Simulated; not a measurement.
# Zr/AlN/TaC: current against voltage, part 3 of 4

Wanted: I(V) for Zr/AlN/TaC. The lower electrode is Zr hcp(0001), the upper one TaC rock salt(111); the barrier is AlN zinc blende(111) (whole bilayers). In the first transport cell, after relaxation, the nearest pair of electrode and barrier is Zr–N at 2.12 Å, along the normal, at the lower face and Ta–Al at 3.20 Å, at a slant, at the upper one. All share a net of side 3.111 Å, which strains the lower electrode by -3.7 %, the upper one by -1.8 % and the barrier by +0.0 %, against typed lattice constants near PBE's. The first steps treat the bulk electrodes alone.

PBE DFT, plane waves, PAW files (the session's first sound run).

So far. Step 4 (Relaxation): The largest force component on a free atom ends at 0.030 eV/Å. At one or more of this run's solves the program warned of density in the dipole ramp over its bound, where dipole, forces and levels can be off.

**5. The voltage sweep**

This step: PBE DFT, plane waves, PAW files; current against voltage, self-consistent between two reservoirs.

System of this step: Zr/AlN/TaC. The cell holds 31 atoms: 11 Zr, 2 N, 2 Al, 8 Ta and 8 C. Cell: a = 3.111 Å, b = 3.111 Å, c = 68.449 Å, α = 90.0°, β = 90.0°, γ = 120.0°. Regions: left electrode, 11 atoms (11 Zr); barrier, 4 atoms (2 N and 2 Al); right electrode, 16 atoms (8 Ta and 8 C). Vacuum lies along c.

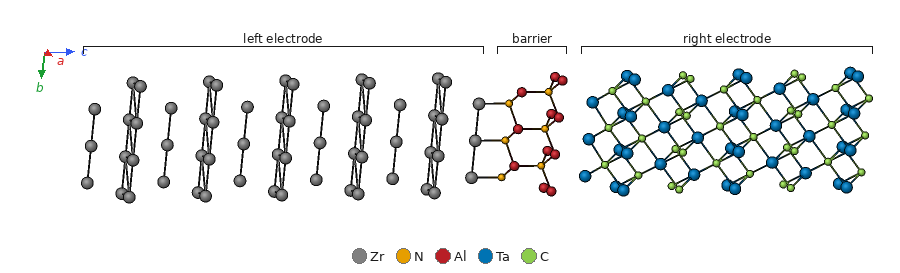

The cell of this step (zirconium grey, nitrogen orange, aluminium red, tantalum blue, carbon green). Bonds to atoms that aren't drawn are left out. 1×3×1 cells are drawn. Some periodic images of atoms are drawn too.

Under bias the potential drop changes the barrier, so density and potential are solved anew at each voltage between two reservoirs. The leads must hold the reservoirs as well as the screening charge.

Input file input.yaml:

```yaml
crystal:
  lattice:
    - [3.111, 0.0, 0.0]
    - [-1.5555, 2.6942050312, 0.0]
    - [0.0, 0.0, 68.4493989224]
  atoms:
    - { symbol: Zr, position: [0.33333333, 0.66666667, 0.1022653246] }
    - { symbol: Zr, position: [0.0, 0.0, 0.1414767012] }
    - { symbol: Zr, position: [0.33333333, 0.66666667, 0.1806880778] }
    - { symbol: Zr, position: [0.0, 0.0, 0.2198994544] }
    - { symbol: Zr, position: [0.33333333, 0.66666667, 0.259110831] }
    - { symbol: Zr, position: [0.0, 0.0, 0.2983222076] }
    - { symbol: Zr, position: [0.33333333, 0.66666667, 0.3375335842] }
    - { symbol: Zr, position: [0.0, 0.0, 0.3767449608] }
    - { symbol: Zr, position: [0.33333333, 0.66666667, 0.4159563373] }
    - { symbol: Zr, position: [0.0, 0.0, 0.4551677139] }
    - { symbol: Zr, position: [0.33333333, 0.66666667, 0.497074291] }
    - { symbol: "N", position: [0.33333333, 0.66666667, 0.5280152845] }
    - { symbol: Al, position: [0.66666667, 0.33333333, 0.5371886263] }
    - { symbol: "N", position: [0.66666667, 0.33333333, 0.5649150847] }
    - { symbol: Al, position: [0.0, 0.0, 0.5752006217] }
    - { symbol: Ta, position: [0.33333333, 0.66666667, 0.6138161703] }
    - { symbol: C, position: [0.66666667, 0.33333333, 0.6302009689] }
    - { symbol: Ta, position: [0.0, 0.0, 0.6493105193] }
    - { symbol: C, position: [0.33333333, 0.66666667, 0.6684200698] }
    - { symbol: Ta, position: [0.66666667, 0.33333333, 0.6875296203] }
    - { symbol: C, position: [0.0, 0.0, 0.7066391707] }
    - { symbol: Ta, position: [0.33333333, 0.66666667, 0.7257487212] }
    - { symbol: C, position: [0.66666667, 0.33333333, 0.7448582717] }
    - { symbol: Ta, position: [0.0, 0.0, 0.7639678221] }
    - { symbol: C, position: [0.33333333, 0.66666667, 0.7830773726] }
    - { symbol: Ta, position: [0.66666667, 0.33333333, 0.8021869231] }
    - { symbol: C, position: [0.0, 0.0, 0.8212964735] }
    - { symbol: Ta, position: [0.33333333, 0.66666667, 0.840406024] }
    - { symbol: C, position: [0.66666667, 0.33333333, 0.8595155745] }
    - { symbol: Ta, position: [0.0, 0.0, 0.8786251249] }
    - { symbol: C, position: [0.33333333, 0.66666667, 0.8977346754] }
kpoints:
  mp_grid: { grid: [12, 12, 1] }
scf:
  occupations: { method: fermi_dirac, width: 0.1 }
  max_iter: 150
hamiltonian:
  xc: pbe
output:
  current_voltage:
    bias: [0.3, 0.5, -0.3, -0.5]
    kmesh: [18, 18]
    leads: [[4, 6], [22, 24]]
    electrode_ends: [10, 15]
  write_potential: true
  write_density: true
  volumetric_format: npy
  elf: true
```

On the command line:

```
$ dft run input.yaml --threads 4 --pin off --max-ram 16384MiB --backend cpu --events-out ev --progress --plain --runs-dir out
```

Numbers of over 12 decimals in the logs are rounded to 6 here.

The log of the run:

```text
[...]
Crystal: 31 atoms, lattice volume = 573.720 Å³
Basis set: ecut = 420 eV, 11149 PW (Γ)
Bands: 173, of which v1, the nominal top of the filled ones, is band 142 counted from 1 (141 counted from 0)
Symmetry: 6 space group operations
[...]
k-points: 19 of 144 (time reversal used)
[...]
SCF iter   1: F=—  HF=-129341.283499 eV  |F-HF|=—  |Δ(HF+E_count)|=         —  Δρ=1.98e-2  dr2=5.82e2  ethr=1.77e-3  ⟨swp⟩=8.0  Hψ=15208  notcnv=0
[...]
SCF iter  10: F=-129339.578589 eV  HF=-129339.578589 eV  |F-HF|=4.10e-8  |Δ(HF+E_count)|=   2.02e-8  Δρ=1.35e-6  dr2=4.55e-8  ethr=3.52e-11  ⟨swp⟩=12.6  Hψ=11739  notcnv=0
SCF 1 converged in 10 iterations: F = -129339.578589 eV  dr2 = 4.55e-8
[...]
bias +0 V, iteration  1: dr2 2.53e-1 eV, mean Fermi level 12.0536 eV
bias +0 V, iteration  2: dr2 2.22e-3 eV, mean Fermi level 12.0562 eV
bias +0 V, iteration  3: dr2 1.60e-4 eV, mean Fermi level 12.0565 eV
bias +0 V, iteration  4: dr2 8.55e-6 eV, mean Fermi level 12.0567 eV
bias +0 V, iteration  5: dr2 1.40e-6 eV, mean Fermi level 12.0568 eV
bias +0 V, iteration  6: dr2 1.62e-7 eV, mean Fermi level 12.0569 eV
bias +0 V, iteration  7: dr2 2.92e-8 eV, mean Fermi level 12.0569 eV
bias +0.3 V, iteration  1: dr2 1.63e2 eV, mean Fermi level 12.0060 eV
bias +0.3 V, iteration  2: dr2 1.04e1 eV, mean Fermi level 12.0283 eV
bias +0.3 V, iteration  3: dr2 2.72e-1 eV, mean Fermi level 12.0372 eV
bias +0.3 V, iteration  4: dr2 1.62e-3 eV, mean Fermi level 12.0370 eV
bias +0.3 V, iteration  5: dr2 1.04e-4 eV, mean Fermi level 12.0367 eV
bias +0.3 V, iteration  6: dr2 5.70e-5 eV, mean Fermi level 12.0369 eV
bias +0.3 V, iteration  7: dr2 5.29e-6 eV, mean Fermi level 12.0368 eV
bias +0.3 V, iteration  8: dr2 3.30e-7 eV, mean Fermi level 12.0368 eV
bias +0.3 V, iteration  9: dr2 2.42e-8 eV, mean Fermi level 12.0368 eV
bias +0.5 V, iteration  1: dr2 3.78e-2 eV, mean Fermi level 12.0230 eV
bias +0.5 V, iteration  2: dr2 6.93e-3 eV, mean Fermi level 12.0226 eV
bias +0.5 V, iteration  3: dr2 5.48e-3 eV, mean Fermi level 12.0222 eV
bias +0.5 V, iteration  4: dr2 1.18e-4 eV, mean Fermi level 12.0222 eV
bias +0.5 V, iteration  5: dr2 3.51e-5 eV, mean Fermi level 12.0222 eV
bias +0.5 V, iteration  6: dr2 2.24e-6 eV, mean Fermi level 12.0222 eV
bias +0.5 V, iteration  7: dr2 4.86e-7 eV, mean Fermi level 12.0222 eV
bias +0.5 V, iteration  8: dr2 2.16e-7 eV, mean Fermi level 12.0221 eV
bias +0.5 V, iteration  9: dr2 2.24e-8 eV, mean Fermi level 12.0221 eV
bias -0.3 V, iteration  1: dr2 1.98e-1 eV, mean Fermi level 12.0747 eV
bias -0.3 V, iteration  2: dr2 5.37e-2 eV, mean Fermi level 12.0741 eV
bias -0.3 V, iteration  3: dr2 2.91e-4 eV, mean Fermi level 12.0747 eV
bias -0.3 V, iteration  4: dr2 1.96e-5 eV, mean Fermi level 12.0744 eV
bias -0.3 V, iteration  5: dr2 7.05e-6 eV, mean Fermi level 12.0744 eV
bias -0.3 V, iteration  6: dr2 9.35e-7 eV, mean Fermi level 12.0744 eV
bias -0.3 V, iteration  7: dr2 7.21e-8 eV, mean Fermi level 12.0744 eV
bias -0.5 V, iteration  1: dr2 2.39e-2 eV, mean Fermi level 12.0861 eV
bias -0.5 V, iteration  2: dr2 2.64e-3 eV, mean Fermi level 12.0862 eV
bias -0.5 V, iteration  3: dr2 1.52e-4 eV, mean Fermi level 12.0864 eV
bias -0.5 V, iteration  4: dr2 5.18e-6 eV, mean Fermi level 12.0863 eV
bias -0.5 V, iteration  5: dr2 4.37e-7 eV, mean Fermi level 12.0863 eV
bias -0.5 V, iteration  6: dr2 6.06e-8 eV, mean Fermi level 12.0863 eV
transmission: 178 of 1776 steps passed
transmission: 356 of 1776 steps passed
[...]
transmission: 1776 of 1776 steps passed
WARN: The output density's exchange-correlation potential varies sharply where the density is thin. Do not read a vacuum level from v_tot or v_xc, or from such a field of the output density. On a cell that repeats whose density bears no net charge and no dipole along the vacuum's axis use v_es (v_loc + v_h of the components); under efield.dipole_correction with no amplitude use v_es + v_field, which holds any externa [...]
SCF converged after 10 iterations
Free energy (F): -129339.578589 eV
[...]
Internal energy: -129338.877284 eV  (E = F + TS)
E sigma→0 (E₀):  -129339.227936 eV
Entropy (-TS):   -0.701304 eV (-22.623 meV/atom)
Fermi energy:    12.055601 eV
[...]
--- Band table (eV; the first three rows and the last of 19) ---
  k-point 0: bands = [... 138 lower, 12.1598, 12.2812, 12.2812, 12.2882, 12.3171, 12.3264, 12.4262, 12.5644, ... 27 higher]
  k-point 1: bands = [... 138 lower, 12.0599, 12.1989, 12.2968, 12.3301, 12.3728, 12.4056, 12.4621, 12.5577, ... 27 higher]
  k-point 2: bands = [... 138 lower, 11.9153, 12.0144, 12.0401, 12.0636, 12.1031, 12.1319, 12.1561, 12.3283, ... 27 higher]
  k-point 18: bands = [... 138 lower, 11.8906, 12.1070, 12.1485, 12.1570, 12.1630, 12.1794, 12.1910, 12.2091, ... 27 higher]
--- Current–voltage curve ---
  leads      : [4, 6] from 7.00 to 31.16 and [22, 24] from 43.14 to 61.45 Å, reservoirs outside 22.37 and 49.80
  electrodes : end at 34.02 and 42.02 Å
  density    : 259 bands, filled at a thermal energy of 1.000e-1 eV; current at 300 K
  bias (V)   current (A)   every other point   every other energy   edges, levels   drop (V)   electrons moved   misfit (meV)   iterations
        +0      0.0000e0            0.0000e0             0.0000e0        0.0000e0     +0.000            0.00e0           70.1   7
      +0.3     9.1318e-7           9.4440e-7            9.1292e-7       4.6655e-9     +0.284           2.60e-3           70.9   9
[...]
-0.3    -8.9422e-7          -1.2015e-6           -8.9290e-7       5.8494e-9     -0.273          -1.99e-3           62.9   7
      -0.5    -2.5794e-6          -2.3159e-6           -2.5749e-6       9.8150e-9     -0.451          -3.34e-3           57.4   6
  At 0 V the conductance is 1.3803e-6 S, 1.6468e13 S/m².
```

The job ended after 26 min (4 threads of Arm Neoverse V1, shared host; peak memory 5.2 GiB; 1.5 h of CPU time).

Numbers from this step:

```
free energy              : -129339.5786 eV
Fermi energy             : 12.06 eV
conductance at zero bias : 1.65e13 S/m²
```

Checks by voltage:

```
bias (V)  current density (ampere/m²)  current on every other mesh point (ampere)  drop across the junction (V)  electrons moved  electrons in bound states  misfit, lower lead (eV)  misfit, upper lead (eV)  iterations
    -0.5                     -3.08e13                                    -2.32e-6                       -0.4506         -0.00334                    1.11e-4                   0.0473                  0.05743           6
    -0.3                     -1.07e13                                    -1.20e-6                       -0.2728        -0.001991                    6.46e-5                  0.03831                   0.0629           7
       0                            0                                           0                             0                0                          0                  0.02819                  0.07007           7
     0.3                      1.09e13                                     9.44e-7                        0.2839         0.002596                    6.73e-5                  0.02522                  0.07093           9
     0.5                      3.45e13                                     3.36e-6                        0.4695         0.004305                    1.16e-4                  0.02184                  0.07267           9
```

Cell area 8.382 Å^2. The current through one cell by bias:

```
bias (V)  current through one cell (μA)
  -0.500                          -2.58
  -0.300                         -0.894
   0.000                              0
   0.300                          0.913
   0.500                           2.90
```

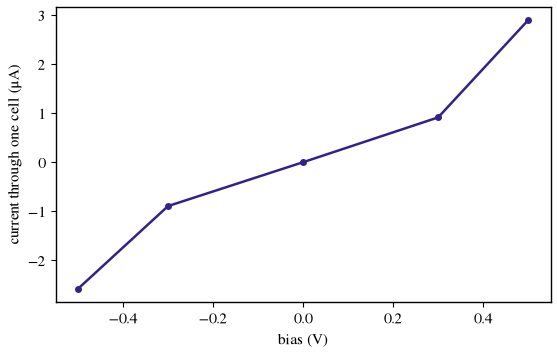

Current through one cell, plotted against bias.

Bias 0 V. The transmission and channels, zone mean by energy, zero at the mean Fermi level:

```
energy (eV)  transmission  channels, left  channels, right
     -0.259        0.0230           0.769             1.11
     -0.233        0.0201           0.812             1.11
     -0.207        0.0177           0.645             1.13
     -0.181        0.0174           0.645             1.13
     -0.155        0.0178           0.682             1.17
     -0.129        0.0175           0.682             1.20
     -0.103        0.0162           0.682             1.20
     -0.078        0.0129           0.664             1.20
     -0.052        0.0118           0.552             1.24
     -0.026        0.0149           0.608             1.24
      0.000        0.0182           0.645             1.20
      0.026        0.0195           0.756             1.24
      0.052        0.0206           0.775             1.24
      0.078        0.0257            1.15             1.26
      0.103        0.0300            1.18             1.26
      0.129        0.0297            1.16             1.31
      0.155        0.0263            1.08             1.30
      0.181        0.0455            1.16             1.26
      0.207        0.0595            1.11             1.33
      0.233        0.0753            1.22             1.33
      0.259        0.0706            1.25             1.33
```

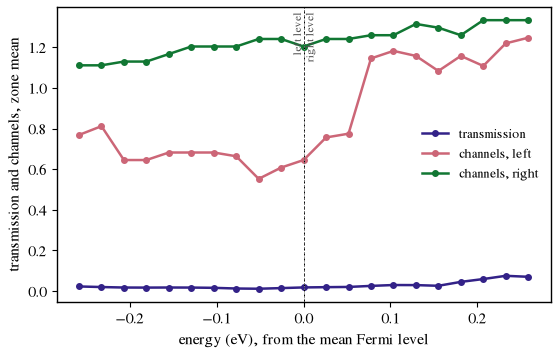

Transmission and channels, zone mean against energy.

Bias 0.5 V. The transmission and channels, zone mean by energy, zero at the mean Fermi level:

```
energy (eV)  transmission  channels, left  channels, right
     -0.517        0.0474            1.21             1.11
     -0.439        0.0548            1.29             1.13
     -0.362        0.0666            1.40             1.20
     -0.336        0.0700            1.38             1.20
     -0.284        0.0623            1.18             1.24
     -0.233        0.0725            1.12             1.20
     -0.207        0.0552           0.972             1.24
     -0.129        0.0654           0.917             1.26
     -0.078        0.0867           0.769             1.30
     -0.052        0.0504           0.657             1.26
      0.000        0.0535           0.812             1.33
      0.052        0.0647           0.645             1.33
      0.129         0.114           0.682             1.37
      0.155         0.124           0.664             1.37
      0.207         0.107           0.608             1.37
      0.284        0.0536           0.775             1.43
      0.362        0.0395            1.18             1.46
      0.439        0.0323            1.11             1.43
      0.517        0.0305            1.17             1.47
```

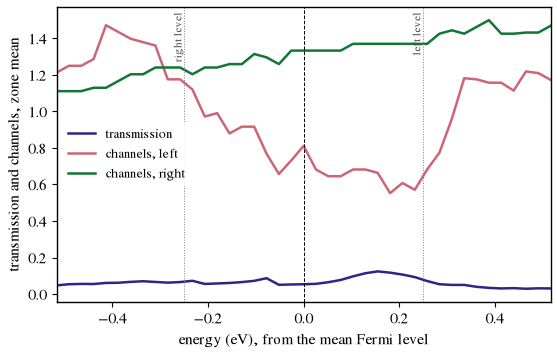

Transmission and channels, zone mean against energy.

Bias -0.5 V. Table of transmission and channels, zone mean by energy, zero at the mean Fermi level:

```
energy (eV)  transmission  channels, left  channels, right
     -0.517        0.0131           0.657             1.01
     -0.465        0.0113           0.812             1.02
     -0.388        0.0103           0.682             1.06
     -0.336       0.00971           0.682             1.02
     -0.284       0.00862           0.552             1.06
     -0.207       0.00792           0.682             1.06
     -0.155        0.0193           0.904             1.09
     -0.103        0.0421            1.18             1.09
     -0.026        0.0412            1.11             1.11
      0.000        0.0496            1.22             1.11
      0.026        0.0575            1.21             1.13
      0.103        0.0816            1.10             1.20
      0.155         0.126            1.19             1.24
      0.207         0.132            1.21             1.24
      0.284         0.200            1.23             1.24
      0.336         0.195            1.20             1.26
      0.388         0.217            1.18             1.30
      0.465         0.274            1.14             1.33
      0.517         0.305            1.12             1.33
```

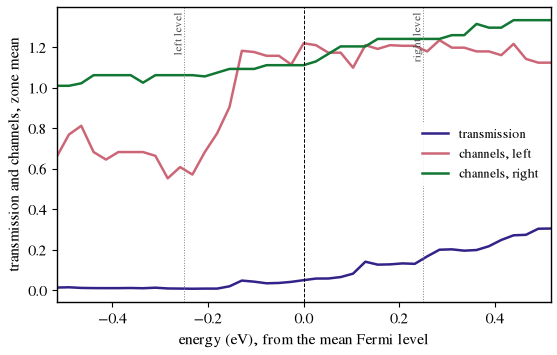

Transmission and channels, zone mean, plotted against energy.

The Hartree potential energy less that at 0 V, planar mean by z:

```
z (Å)  0.3 V (eV)  0.5 V (eV)  -0.3 V (eV)  -0.5 V (eV)
    0      7.0e-5     -6.1e-4     -0.00354     -0.00553
    5       0.130       0.216       -0.132       -0.221
   10       0.130       0.215       -0.132       -0.220
   15       0.129       0.214       -0.131       -0.218
   20       0.127       0.209       -0.122       -0.201
   25       0.123       0.201       -0.118       -0.193
   30       0.119       0.194       -0.110       -0.182
   35      0.0914       0.160      -0.0573       -0.107
   40     -0.0961      -0.140       0.0957        0.161
   45      -0.159      -0.265        0.143        0.237
   50      -0.160      -0.267        0.154        0.256
   55      -0.169      -0.282        0.164        0.274
   60      -0.170      -0.284        0.167        0.279
   65     -0.0962      -0.161       0.0927        0.155
```

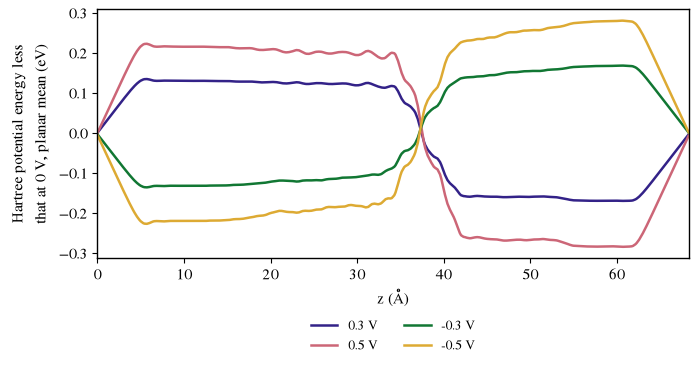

Hartree potential energy less that at 0 V, planar mean, plotted against z.

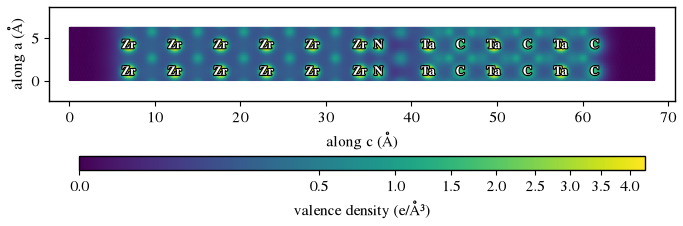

Valence density in the ca plane at fractional y = 0.667, with atoms of Zr and N and Ta and C within 0.2 Å of it. It is the smooth field of the valence electrons, not physical close to the nuclei. The colour scale is stretched toward low values.

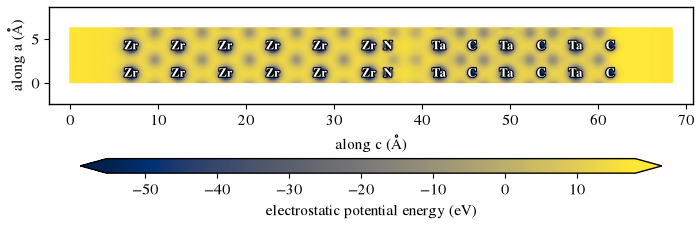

Electrostatic potential energy in the ca plane at fractional y = 0.667, with atoms of Zr and N and Ta and C within 0.2 Å of it. With pseudopotentials it is smooth inside the atoms' cores, unlike the true potential.

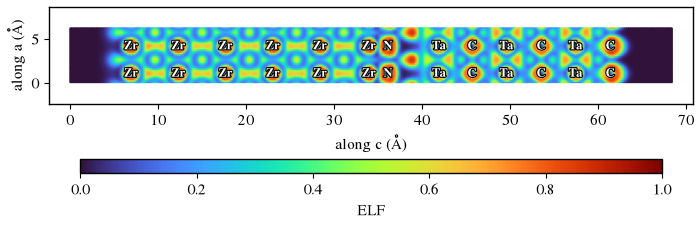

ELF in the ca plane at fractional y = 0.667, with atoms of Zr and N and Ta and C within 0.2 Å of it. It is the smooth field of the valence electrons, not physical close to the nuclei.

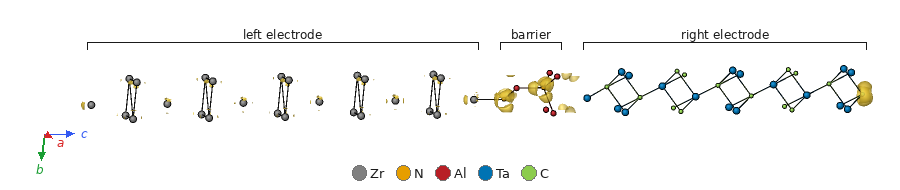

Surface of ELF = 0.82. Bonds to atoms that aren't drawn are left out.

All 5 points reached self-consistency. On every other mesh point the currents change by up to 34 %. The leads' potential repeats within 73 meV, on the large side, so longer leads could move the currents.

[end of part 3 of 4]

[Logs are printed without paths, hosts, clocks, repeated set-up lines and the standing remarks that a program may print on its own settings, such as how far it seeks lower states.]

[Hosts, paths, dates, database ids (printed as entryN), source tags and the programs' standing remarks are cut or masked in the printed files.]
